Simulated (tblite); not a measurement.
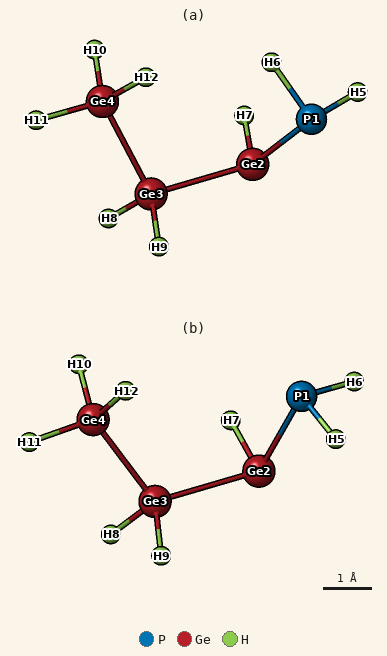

The structure of Ge3PH8 (multiplicity 2) before (top) and after (bottom) a relaxation, at one scale.

The picture is a ball-and-stick view, seen at a tilt.

All numbers below come from GFN2-xTB geometry optimisation, gas phase in tblite. 

### What changed between the two?

The largest move after the best rigid fit is that of H6, 2.11 Å. Largest moves by element: H 2.11 Å, P 0.86 Å, Ge 0.24 Å. Some distances before and after: Ge2–Ge3 2.382 → 2.484 Å, P1–H6 1.462 → 1.387 Å, P1–H5 1.440 → 1.389 Å, Ge4–H11 1.555 → 1.506 Å. Bond angles that change, for instance: P1–Ge2–H7 109.2° → 95.4°, Ge3–Ge2–H7 109.7° → 96.0°, H8–Ge3–H9 109.8° → 98.5°. Among other motions, groups turn about P1–Ge2 by about 115°. Over 139 geometry steps the energy falls by 13.3 kcal/mol. The run took 1 s on 1 thread of Arm Neoverse V1 (shared host).
